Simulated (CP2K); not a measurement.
# 4-cyanopyridine: C 1s absorption

4-cyanopyridine (C₆H₄N₂) as a free molecule: its C 1s excitations, computed by linear-response time-dependent DFT in CP2K (PBE with 45 % exact exchange, aug-cc-pVDZ basis) at a relaxed geometry; the core level is corrected by the GW2X method. Each line is drawn as a Gaussian of 0.5 eV full width. Dashed lines mark the ionisation thresholds.

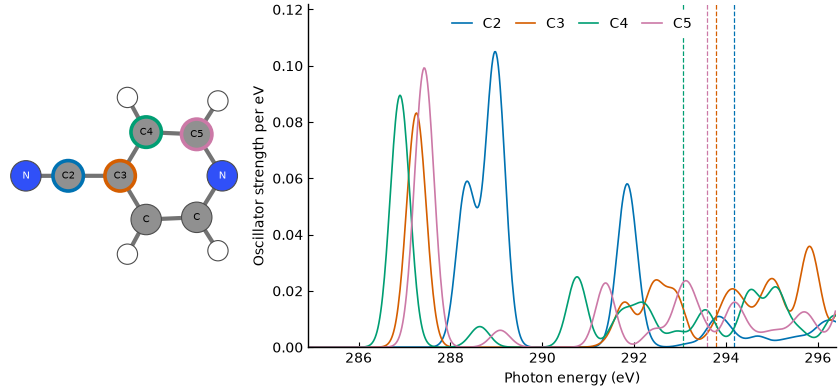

The first maxima lie at 286.9 eV for C4 (bonded to two C and H), 287.3 eV for C3 (bonded to three C), 287.4 eV for C5 (bonded to C, N and H) and 288.4 eV for C2 (bonded to C and N). The level of C2 is the deepest: its ionisation energy, 294.2 eV, exceeds that of C4 by 1.1 eV. C4 and C5 stand for several atoms each with the same bonds; the curves are for one atom. C 1s lines computed in this way lie anywhere from about right to 2.5 eV too high, depending on the molecule; vibrations are left out. Past the threshold the finite basis replaces the continuum by separate lines, which shouldn't be read one by one.

Run time: 47 s on 2 threads of Arm Neoverse V2, shared host (CP2K, core-level spectrum, PBEh(45%), all-electron, C6H4N2, 12 atoms, basis aug-cc-pVDZ).
